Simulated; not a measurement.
# TaNH₅O₃F: molecular dynamics (part 1 of 3)

TaNH₅O₃F, computed with RKS PBE/def2-SVP.

It belongs to a series of runs on one base structure; here: dynamics from the last frame of an earlier run. Figures and captions count atoms from 1; the log counts them from 0 in places.

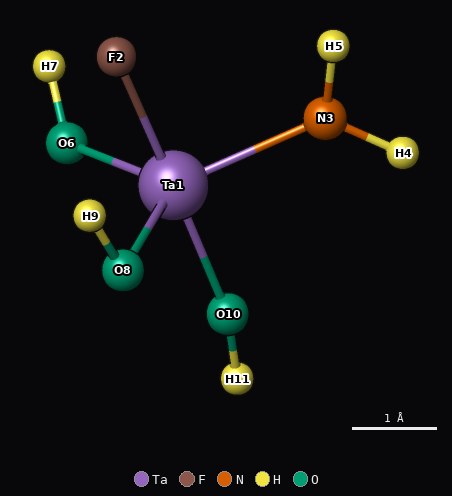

*The input geometry (ball-and-stick view, seen at a tilt; atoms are numbered from 1 in the order of the input). Sticks mark near contacts.*

## Input
```yaml
crystal:
  periodic: [false, false, false]
  atoms:
    - { symbol: Ta, position_ang: [-0.420711, 0.077483, 0.141746] }
    - { symbol: F, position_ang: [1.035939, 1.378925, 0.024482] }
    - { symbol: "N", position_ang: [0.395379, -0.544712, 1.840957] }
    - { symbol: H, position_ang: [0.010293, -1.130961, 2.585698] }
    - { symbol: H, position_ang: [1.225172, -0.049399, 2.190733] }
    - { symbol: O, position_ang: [0.138425, -0.5178, -1.60683] }
    - { symbol: H, position_ang: [1.057747, -0.482241, -1.843932] }
    - { symbol: O, position_ang: [-1.534686, 1.660592, 0.30825] }
    - { symbol: H, position_ang: [-0.927866, 2.435526, 0.251106] }
    - { symbol: O, position_ang: [-1.887907, -1.098768, 0.288788] }
    - { symbol: H, position_ang: [-2.620505, -1.702977, 0.117442] }
basis:
  gaussian: { orbitals: def2-SVP }
hamiltonian:
  xc: pbe
md:
  timestep: 0.5
  n_steps: 250
  ensemble: nvt_langevin
  temperature: 300.0
  initial_velocities: maxwell_boltzmann
  seed: 170183
  friction: 0.05
```

Command:
```bash
dft run input.yaml --threads 4 --pin off --max-ram 5120MiB --backend cpu --events-out ev --progress --plain --runs-dir out
```

## The program's output
```
Engine: dft, x86_64-unknown-linux-gnu
Functional definition: PBE
  parameter kappa = 0.804
  parameter beta = 0.06672455060314922
  exchange = pbe_x(kappa = kappa, mu = beta*pi^2/3)
  correlation = pbe_c(beta = beta)
1343 factors; their error is unknown
mean field evaluation 1: about -11945.2991 eV, gradient 1.2e2 eV
mean field evaluation 2: about -11742.9241 eV, gradient 3.1e2 eV
mean field evaluation 4: about -11969.1897 eV, gradient 2.7e1 eV
mean field evaluation 8: about -11970.5035 eV, gradient 6.4e-1 eV
mean field evaluation 16: about -11970.4446 eV, gradient 2.1e-3 eV
mean field -11970.44461798 eV, -439.9057258519 hartree, gradient 9.2e-6 eV, S^2 0.000000; 0 other end points of the search recorded, 0 dependent functions left out
the calculation of the forces begins
reference -11970.44468530 eV, -439.9057283261 hartree; 29, 29 occupied and 98, 98 virtual orbitals, 1343 factors
md step     0: t =     0.00 fs  T =   272.7 K  F+E_penalty+E_count = -11970.44461798 eV  E_kin = 0.387780 eV  (32 SCF iters)
these checks for a lower state are left out or cut short: starts, cluster_reference, orbital_swaps, neighbouring_geometries, increment
1343 factors; their error is unknown
mean field -11970.44572373 eV, -439.9057664876 hartree, gradient 1.0e-5 eV, S^2 0.000000; 0 other end points of the search recorded, 0 dependent functions left out
the calculation of the forces begins
reference -11970.44579108 eV, -439.9057689625 hartree; 29, 29 occupied and 98, 98 virtual orbitals, 1343 factors
md step     1: t =     0.50 fs  T =   300.9 K  F+E_penalty+E_count = -11970.44572373 eV  E_kin = 0.427772 eV  (32 SCF iters)
[... from here on the SCF iterations and repeated set-up lines of each step are left out, up to the last step ...]
md step     2: t =     1.00 fs  T =   318.4 K  F+E_penalty+E_count = -11970.43506276 eV  E_kin = 0.452729 eV  (31 SCF iters)
md step     3: t =     1.50 fs  T =   294.0 K  F+E_penalty+E_count = -11970.41436187 eV  E_kin = 0.418040 eV  (30 SCF iters)
md step     4: t =     2.00 fs  T =   247.9 K  F+E_penalty+E_count = -11970.39733556 eV  E_kin = 0.352436 eV  (30 SCF iters)
md step     5: t =     2.50 fs  T =   283.4 K  F+E_penalty+E_count = -11970.39002710 eV  E_kin = 0.402973 eV  (32 SCF iters)
md step     6: t =     3.00 fs  T =   354.6 K  F+E_penalty+E_count = -11970.38858525 eV  E_kin = 0.504217 eV  (31 SCF iters)
md step     7: t =     3.50 fs  T =   348.8 K  F+E_penalty+E_count = -11970.39047055 eV  E_kin = 0.496002 eV  (32 SCF iters)
md step     8: t =     4.00 fs  T =   355.0 K  F+E_penalty+E_count = -11970.38842497 eV  E_kin = 0.504813 eV  (32 SCF iters)
md step     9: t =     4.50 fs  T =   308.5 K  F+E_penalty+E_count = -11970.37678864 eV  E_kin = 0.438610 eV  (32 SCF iters)
md step    10: t =     5.00 fs  T =   320.0 K  F+E_penalty+E_count = -11970.35829461 eV  E_kin = 0.454950 eV  (32 SCF iters)
md step    11: t =     5.50 fs  T =   302.5 K  F+E_penalty+E_count = -11970.33785011 eV  E_kin = 0.430145 eV  (32 SCF iters)
md step    12: t =     6.00 fs  T =   288.1 K  F+E_penalty+E_count = -11970.32216415 eV  E_kin = 0.409698 eV  (32 SCF iters)
md step    13: t =     6.50 fs  T =   283.5 K  F+E_penalty+E_count = -11970.31324937 eV  E_kin = 0.403103 eV  (32 SCF iters)
md step    14: t =     7.00 fs  T =   283.2 K  F+E_penalty+E_count = -11970.31167268 eV  E_kin = 0.402670 eV  (31 SCF iters)
md step    15: t =     7.50 fs  T =   282.8 K  F+E_penalty+E_count = -11970.31516555 eV  E_kin = 0.402127 eV  (33 SCF iters)
md step    16: t =     8.00 fs  T =   265.1 K  F+E_penalty+E_count = -11970.31512918 eV  E_kin = 0.376880 eV  (33 SCF iters)
md step    17: t =     8.50 fs  T =   307.0 K  F+E_penalty+E_count = -11970.30811589 eV  E_kin = 0.436521 eV  (33 SCF iters)
md step    18: t =     9.00 fs  T =   286.5 K  F+E_penalty+E_count = -11970.28767571 eV  E_kin = 0.407350 eV  (33 SCF iters)
md step    19: t =     9.50 fs  T =   264.8 K  F+E_penalty+E_count = -11970.26217818 eV  E_kin = 0.376499 eV  (33 SCF iters)
md step    20: t =    10.00 fs  T =   249.0 K  F+E_penalty+E_count = -11970.24774149 eV  E_kin = 0.354026 eV  (32 SCF iters)
md step    21: t =    10.50 fs  T =   260.2 K  F+E_penalty+E_count = -11970.24580273 eV  E_kin = 0.369912 eV  (32 SCF iters)
md step    22: t =    11.00 fs  T =   267.0 K  F+E_penalty+E_count = -11970.25591039 eV  E_kin = 0.379621 eV  (31 SCF iters)
md step    23: t =    11.50 fs  T =   260.4 K  F+E_penalty+E_count = -11970.26290568 eV  E_kin = 0.370216 eV  (33 SCF iters)
md step    24: t =    12.00 fs  T =   306.2 K  F+E_penalty+E_count = -11970.25789812 eV  E_kin = 0.435353 eV  (33 SCF iters)
md step    25: t =    12.50 fs  T =   315.0 K  F+E_penalty+E_count = -11970.24261897 eV  E_kin = 0.447903 eV  (31 SCF iters)
md step    26: t =    13.00 fs  T =   275.3 K  F+E_penalty+E_count = -11970.22242087 eV  E_kin = 0.391451 eV  (31 SCF iters)
md step    27: t =    13.50 fs  T =   288.8 K  F+E_penalty+E_count = -11970.20431583 eV  E_kin = 0.410670 eV  (31 SCF iters)
md step    28: t =    14.00 fs  T =   272.2 K  F+E_penalty+E_count = -11970.19336444 eV  E_kin = 0.387062 eV  (31 SCF iters)
md step    29: t =    14.50 fs  T =   284.7 K  F+E_penalty+E_count = -11970.19069196 eV  E_kin = 0.404812 eV  (32 SCF iters)
md step    30: t =    15.00 fs  T =   280.4 K  F+E_penalty+E_count = -11970.19324963 eV  E_kin = 0.398652 eV  (32 SCF iters)
md step    31: t =    15.50 fs  T =   285.7 K  F+E_penalty+E_count = -11970.20105761 eV  E_kin = 0.406242 eV  (32 SCF iters)
md step    32: t =    16.00 fs  T =   309.2 K  F+E_penalty+E_count = -11970.20951767 eV  E_kin = 0.439666 eV  (31 SCF iters)
md step    33: t =    16.50 fs  T =   365.3 K  F+E_penalty+E_count = -11970.21149017 eV  E_kin = 0.519473 eV  (31 SCF iters)
md step    34: t =    17.00 fs  T =   391.3 K  F+E_penalty+E_count = -11970.20032670 eV  E_kin = 0.556359 eV  (30 SCF iters)
md step    35: t =    17.50 fs  T =   385.0 K  F+E_penalty+E_count = -11970.17771838 eV  E_kin = 0.547409 eV  (30 SCF iters)
md step    36: t =    18.00 fs  T =   359.7 K  F+E_penalty+E_count = -11970.15298753 eV  E_kin = 0.511508 eV  (30 SCF iters)
md step    37: t =    18.50 fs  T =   359.6 K  F+E_penalty+E_count = -11970.13740482 eV  E_kin = 0.511252 eV  (30 SCF iters)
md step    38: t =    19.00 fs  T =   363.0 K  F+E_penalty+E_count = -11970.13501653 eV  E_kin = 0.516189 eV  (31 SCF iters)
md step    39: t =    19.50 fs  T =   379.8 K  F+E_penalty+E_count = -11970.13463707 eV  E_kin = 0.539982 eV  (30 SCF iters)
md step    40: t =    20.00 fs  T =   362.0 K  F+E_penalty+E_count = -11970.13257944 eV  E_kin = 0.514731 eV  (31 SCF iters)
md step    41: t =    20.50 fs  T =   352.3 K  F+E_penalty+E_count = -11970.12625693 eV  E_kin = 0.500856 eV  (33 SCF iters)
md step    42: t =    21.00 fs  T =   339.6 K  F+E_penalty+E_count = -11970.10971260 eV  E_kin = 0.482881 eV  (31 SCF iters)
md step    43: t =    21.50 fs  T =   251.8 K  F+E_penalty+E_count = -11970.08610871 eV  E_kin = 0.358039 eV  (31 SCF iters)
md step    44: t =    22.00 fs  T =   230.7 K  F+E_penalty+E_count = -11970.06409744 eV  E_kin = 0.328055 eV  (31 SCF iters)
md step    45: t =    22.50 fs  T =   226.5 K  F+E_penalty+E_count = -11970.05175137 eV  E_kin = 0.322089 eV  (32 SCF iters)
md step    46: t =    23.00 fs  T =   232.5 K  F+E_penalty+E_count = -11970.05425662 eV  E_kin = 0.330626 eV  (32 SCF iters)
md step    47: t =    23.50 fs  T =   259.2 K  F+E_penalty+E_count = -11970.07091798 eV  E_kin = 0.368556 eV  (32 SCF iters)
md step    48: t =    24.00 fs  T =   259.5 K  F+E_penalty+E_count = -11970.08876924 eV  E_kin = 0.369019 eV  (32 SCF iters)
md step    49: t =    24.50 fs  T =   274.1 K  F+E_penalty+E_count = -11970.09876225 eV  E_kin = 0.389789 eV  (31 SCF iters)
md step    50: t =    25.00 fs  T =   291.1 K  F+E_penalty+E_count = -11970.09643746 eV  E_kin = 0.413934 eV  (32 SCF iters)
md step    51: t =    25.50 fs  T =   267.4 K  F+E_penalty+E_count = -11970.08215708 eV  E_kin = 0.380148 eV  (32 SCF iters)
md step    52: t =    26.00 fs  T =   290.0 K  F+E_penalty+E_count = -11970.06500670 eV  E_kin = 0.412317 eV  (32 SCF iters)
md step    53: t =    26.50 fs  T =   272.3 K  F+E_penalty+E_count = -11970.06170646 eV  E_kin = 0.387204 eV  (32 SCF iters)
md step    54: t =    27.00 fs  T =   328.5 K  F+E_penalty+E_count = -11970.06887181 eV  E_kin = 0.467127 eV  (32 SCF iters)
md step    55: t =    27.50 fs  T =   370.5 K  F+E_penalty+E_count = -11970.07750632 eV  E_kin = 0.526867 eV  (32 SCF iters)
md step    56: t =    28.00 fs  T =   365.3 K  F+E_penalty+E_count = -11970.09010962 eV  E_kin = 0.519364 eV  (32 SCF iters)
md step    57: t =    28.50 fs  T =   366.5 K  F+E_penalty+E_count = -11970.10384435 eV  E_kin = 0.521064 eV  (33 SCF iters)
md step    58: t =    29.00 fs  T =   434.7 K  F+E_penalty+E_count = -11970.11226958 eV  E_kin = 0.618100 eV  (33 SCF iters)
md step    59: t =    29.50 fs  T =   412.7 K  F+E_penalty+E_count = -11970.10626019 eV  E_kin = 0.586869 eV  (32 SCF iters)
md step    60: t =    30.00 fs  T =   390.2 K  F+E_penalty+E_count = -11970.09028255 eV  E_kin = 0.554750 eV  (33 SCF iters)
md step    61: t =    30.50 fs  T =   348.7 K  F+E_penalty+E_count = -11970.07005286 eV  E_kin = 0.495745 eV  (32 SCF iters)
md step    62: t =    31.00 fs  T =   346.6 K  F+E_penalty+E_count = -11970.06038133 eV  E_kin = 0.492805 eV  (33 SCF iters)
md step    63: t =    31.50 fs  T =   345.2 K  F+E_penalty+E_count = -11970.06485405 eV  E_kin = 0.490760 eV  (31 SCF iters)
md step    64: t =    32.00 fs  T =   349.0 K  F+E_penalty+E_count = -11970.07189486 eV  E_kin = 0.496277 eV  (32 SCF iters)
md step    65: t =    32.50 fs  T =   345.9 K  F+E_penalty+E_count = -11970.07608266 eV  E_kin = 0.491828 eV  (33 SCF iters)
md step    66: t =    33.00 fs  T =   354.4 K  F+E_penalty+E_count = -11970.07555178 eV  E_kin = 0.503939 eV  (33 SCF iters)
md step    67: t =    33.50 fs  T =   358.3 K  F+E_penalty+E_count = -11970.06969101 eV  E_kin = 0.509518 eV  (32 SCF iters)
md step    68: t =    34.00 fs  T =   332.8 K  F+E_penalty+E_count = -11970.05701011 eV  E_kin = 0.473182 eV  (31 SCF iters)
md step    69: t =    34.50 fs  T =   325.9 K  F+E_penalty+E_count = -11970.04106239 eV  E_kin = 0.463402 eV  (32 SCF iters)
md step    70: t =    35.00 fs  T =   311.5 K  F+E_penalty+E_count = -11970.02498865 eV  E_kin = 0.442874 eV  (32 SCF iters)
md step    71: t =    35.50 fs  T =   284.9 K  F+E_penalty+E_count = -11970.01366902 eV  E_kin = 0.405154 eV  (32 SCF iters)
md step    72: t =    36.00 fs  T =   240.4 K  F+E_penalty+E_count = -11970.01478786 eV  E_kin = 0.341858 eV  (32 SCF iters)
md step    73: t =    36.50 fs  T =   250.8 K  F+E_penalty+E_count = -11970.03571536 eV  E_kin = 0.356606 eV  (33 SCF iters)
md step    74: t =    37.00 fs  T =   270.7 K  F+E_penalty+E_count = -11970.06864730 eV  E_kin = 0.384873 eV  (32 SCF iters)
md step    75: t =    37.50 fs  T =   250.8 K  F+E_penalty+E_count = -11970.09001173 eV  E_kin = 0.356631 eV  (32 SCF iters)
md step    76: t =    38.00 fs  T =   266.3 K  F+E_penalty+E_count = -11970.09305773 eV  E_kin = 0.378703 eV  (33 SCF iters)
md step    77: t =    38.50 fs  T =   258.9 K  F+E_penalty+E_count = -11970.07442004 eV  E_kin = 0.368106 eV  (32 SCF iters)
md step    78: t =    39.00 fs  T =   235.2 K  F+E_penalty+E_count = -11970.04451285 eV  E_kin = 0.334385 eV  (32 SCF iters)
md step    79: t =    39.50 fs  T =   223.8 K  F+E_penalty+E_count = -11970.02214191 eV  E_kin = 0.318160 eV  (32 SCF iters)
md step    80: t =    40.00 fs  T =   206.1 K  F+E_penalty+E_count = -11970.01441932 eV  E_kin = 0.292976 eV  (33 SCF iters)
md step    81: t =    40.50 fs  T =   229.9 K  F+E_penalty+E_count = -11970.02013149 eV  E_kin = 0.326905 eV  (33 SCF iters)
md step    82: t =    41.00 fs  T =   249.8 K  F+E_penalty+E_count = -11970.03675679 eV  E_kin = 0.355197 eV  (32 SCF iters)
md step    83: t =    41.50 fs  T =   228.1 K  F+E_penalty+E_count = -11970.06077052 eV  E_kin = 0.324373 eV  (31 SCF iters)
md step    84: t =    42.00 fs  T =   225.5 K  F+E_penalty+E_count = -11970.08949938 eV  E_kin = 0.320661 eV  (32 SCF iters)
md step    85: t =    42.50 fs  T =   257.4 K  F+E_penalty+E_count = -11970.11776450 eV  E_kin = 0.366010 eV  (32 SCF iters)
md step    86: t =    43.00 fs  T =   268.1 K  F+E_penalty+E_count = -11970.14255465 eV  E_kin = 0.381212 eV  (32 SCF iters)
md step    87: t =    43.50 fs  T =   312.1 K  F+E_penalty+E_count = -11970.16621090 eV  E_kin = 0.443708 eV  (32 SCF iters)
md step    88: t =    44.00 fs  T =   327.1 K  F+E_penalty+E_count = -11970.17942139 eV  E_kin = 0.465025 eV  (32 SCF iters)
md step    89: t =    44.50 fs  T =   310.5 K  F+E_penalty+E_count = -11970.17343544 eV  E_kin = 0.441444 eV  (31 SCF iters)
md step    90: t =    45.00 fs  T =   305.8 K  F+E_penalty+E_count = -11970.16546817 eV  E_kin = 0.434874 eV  (32 SCF iters)
md step    91: t =    45.50 fs  T =   292.8 K  F+E_penalty+E_count = -11970.16862286 eV  E_kin = 0.416265 eV  (32 SCF iters)
md step    92: t =    46.00 fs  T =   296.4 K  F+E_penalty+E_count = -11970.18672210 eV  E_kin = 0.421437 eV  (32 SCF iters)
md step    93: t =    46.50 fs  T =   342.4 K  F+E_penalty+E_count = -11970.21242246 eV  E_kin = 0.486838 eV  (31 SCF iters)
md step    94: t =    47.00 fs  T =   344.3 K  F+E_penalty+E_count = -11970.23434593 eV  E_kin = 0.489547 eV  (31 SCF iters)
md step    95: t =    47.50 fs  T =   305.9 K  F+E_penalty+E_count = -11970.24263815 eV  E_kin = 0.434995 eV  (31 SCF iters)
md step    96: t =    48.00 fs  T =   286.8 K  F+E_penalty+E_count = -11970.23690549 eV  E_kin = 0.407823 eV  (31 SCF iters)
md step    97: t =    48.50 fs  T =   273.6 K  F+E_penalty+E_count = -11970.22539807 eV  E_kin = 0.389006 eV  (31 SCF iters)
md step    98: t =    49.00 fs  T =   287.5 K  F+E_penalty+E_count = -11970.21709175 eV  E_kin = 0.408750 eV  (31 SCF iters)
md step    99: t =    49.50 fs  T =   328.5 K  F+E_penalty+E_count = -11970.21902062 eV  E_kin = 0.467134 eV  (31 SCF iters)
md step   100: t =    50.00 fs  T =   369.3 K  F+E_penalty+E_count = -11970.23578206 eV  E_kin = 0.525044 eV  (31 SCF iters)
md step   101: t =    50.50 fs  T =   390.9 K  F+E_penalty+E_count = -11970.26160177 eV  E_kin = 0.555762 eV  (32 SCF iters)
md step   102: t =    51.00 fs  T =   412.7 K  F+E_penalty+E_count = -11970.28662822 eV  E_kin = 0.586832 eV  (32 SCF iters)
md step   103: t =    51.50 fs  T =   400.2 K  F+E_penalty+E_count = -11970.29928770 eV  E_kin = 0.568960 eV  (32 SCF iters)
md step   104: t =    52.00 fs  T =   394.5 K  F+E_penalty+E_count = -11970.29983788 eV  E_kin = 0.560987 eV  (31 SCF iters)
md step   105: t =    52.50 fs  T =   406.9 K  F+E_penalty+E_count = -11970.29053842 eV  E_kin = 0.578604 eV  (33 SCF iters)
md step   106: t =    53.00 fs  T =   359.8 K  F+E_penalty+E_count = -11970.27512076 eV  E_kin = 0.511629 eV  (33 SCF iters)
md step   107: t =    53.50 fs  T =   382.5 K  F+E_penalty+E_count = -11970.26405649 eV  E_kin = 0.543875 eV  (32 SCF iters)
md step   108: t =    54.00 fs  T =   352.2 K  F+E_penalty+E_count = -11970.26585019 eV  E_kin = 0.500790 eV  (32 SCF iters)
md step   109: t =    54.50 fs  T =   362.7 K  F+E_penalty+E_count = -11970.28055470 eV  E_kin = 0.515677 eV  (32 SCF iters)
md step   110: t =    55.00 fs  T =   329.5 K  F+E_penalty+E_count = -11970.29919263 eV  E_kin = 0.468551 eV  (31 SCF iters)
md step   111: t =    55.50 fs  T =   313.5 K  F+E_penalty+E_count = -11970.31329041 eV  E_kin = 0.445733 eV  (32 SCF iters)
```

Time and hardware: the PBE/def2-SVP dynamics run behind this (11 atoms in its input) took 4.7 min (wall time) on 4 threads of Intel Xeon Platinum 8488C (Sapphire Rapids), with a peak memory of 0.21 GiB. The host was shared, and the program was a development build.
